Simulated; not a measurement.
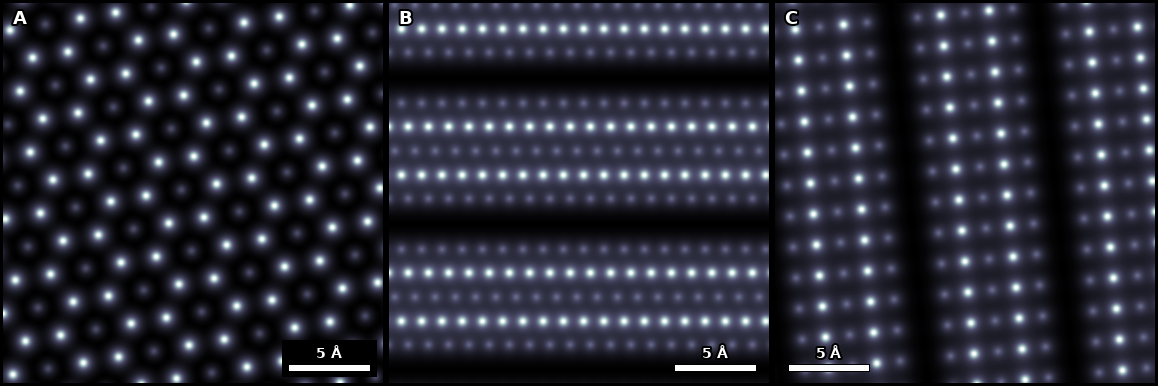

Three views of Pa2S3 (P-3m1, No. 164) along different zone axes. Computed as the sum of neutral-atom potentials (tabulated electron scattering factors, B = 0.3 Å²) projected along the beam and smoothed by 0.25 Å; brighter is more positive. The display is stretched by a gamma of 0.7; percentages refer to the linear signal. Structure used: the geometry relaxed at fixed volume with DFT PBEsol, scalar-relativistic, plane waves, PAW; the starting structure was generated, so it need not be a known form of this composition.

```
CELL_PARAMETERS angstrom
3.88561 0.00000 0.00000
-1.94281 3.36504 0.00000
0.00000 0.00000 9.18143
ATOMIC_POSITIONS crystal
Pa 0.33333 0.66667 0.16561
Pa 0.66667 0.33333 0.83439
S 0.00000 0.00000 0.00000
S 0.33333 0.66667 0.67341
S 0.66667 0.33333 0.32659
```

Q: Match the panels to the zone axes [001], [210] and [310].

A is [001]: projected cell 3.89 × 3.89 Å, 120°, plane group p6mm. B is [310]: projected cell 1.27 × 9.18 Å, 90°, plane group p2. C is [210]: projected cell 1.94 × 9.18 Å, 90°, plane group p2mm.

Timing: the PBEsol fixed-volume relaxation behind this (5 atoms in its input) needed 52 s on 4 threads (processor not recorded). The program was a development build.
